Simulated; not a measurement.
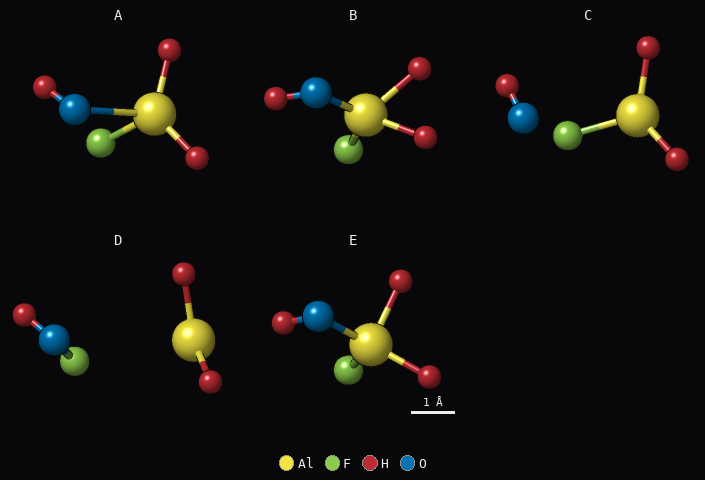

5 geometries from one relaxation of AlH3OF (multiplicity 2), in shuffled order. A ball-and-stick model, seen from a free direction.

The run was meant to prepare an end point of a later path (reaction) calculation, from a guessed geometry; whether the relaxed structure still is that end point isn't judged here.

These are results of UKS PBE/def2-SVP, not measurements. Set-up: collinear spin; force threshold 0.03 eV/Å; at most 50 steps.

Question: Put them in the order of the run, from the start to the converged end.

Answer: D, C, A, E, B. They are steps 0, 5, 9, 13, 20, at +148.6 kcal/mol, +67.0 kcal/mol, +34.1 kcal/mol, +6.26 kcal/mol relative to the last. The atom that moves furthest after the best rigid fit is the Al atom (1.57 Å). Largest moves by element: Al 1.57 Å, F 1.54 Å, O 0.85 Å, H 0.67 Å. Near-neighbour distances that change, for instance: Al–O 3.609 → 1.715 Å, F–O 1.347 → 2.971 Å, Al–F 2.882 → 1.681 Å, Al–H 1.618 → 1.692 Å. New bonds form, among them: Al–F (2.88 → 1.68 Å), Al–O (3.61 → 1.71 Å). Bonds break, among them: F–O (1.35 → 2.97 Å). Bond angles that change, for instance: H–Al–H 118.4° → 67.1°. After 20 geometry steps the energy has fallen by 148.6 kcal/mol. Largest force component: 3 eV/Å at the start, 0.013 eV/Å at the end. The run took 58 s on 1 thread of Arm Neoverse V1, with other jobs on the host, peak memory 0.15 GiB.

Limits of the set-up: the start holds two separate molecules, 2.9 Å apart at their closest, whose relative position is a soft coordinate and is computed without a dispersion correction.
